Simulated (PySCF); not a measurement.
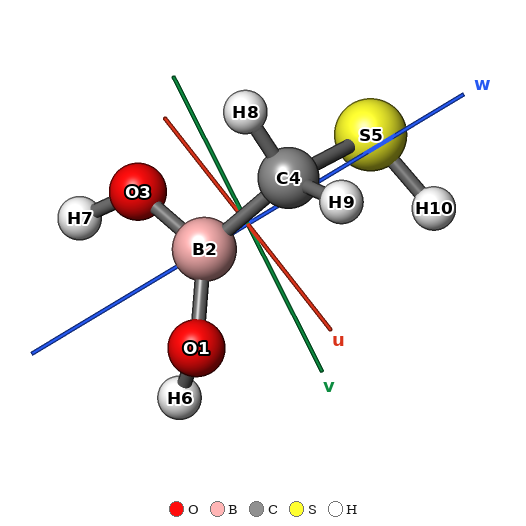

The lines u, v and w are the principal axes of the static dipole polarisability. Geometry: a frame of a GFN2-xTB molecular-dynamics simulation, not a minimum. Computed with PBE0/def2-SVPD (PySCF 2.14.0).

Along which axis is the molecule most polarisable, and along which least?

Most along w, least along v.

Give the three principal values.

u 54.3, v 51.8, w 68.2 bohr³; mean 58.1, anisotropy 15.3 bohr³.

Cost: the TDDFT PBE0/def2-SVPD run behind this (10 atoms in its input) needed 32 s on one thread (processor not recorded).
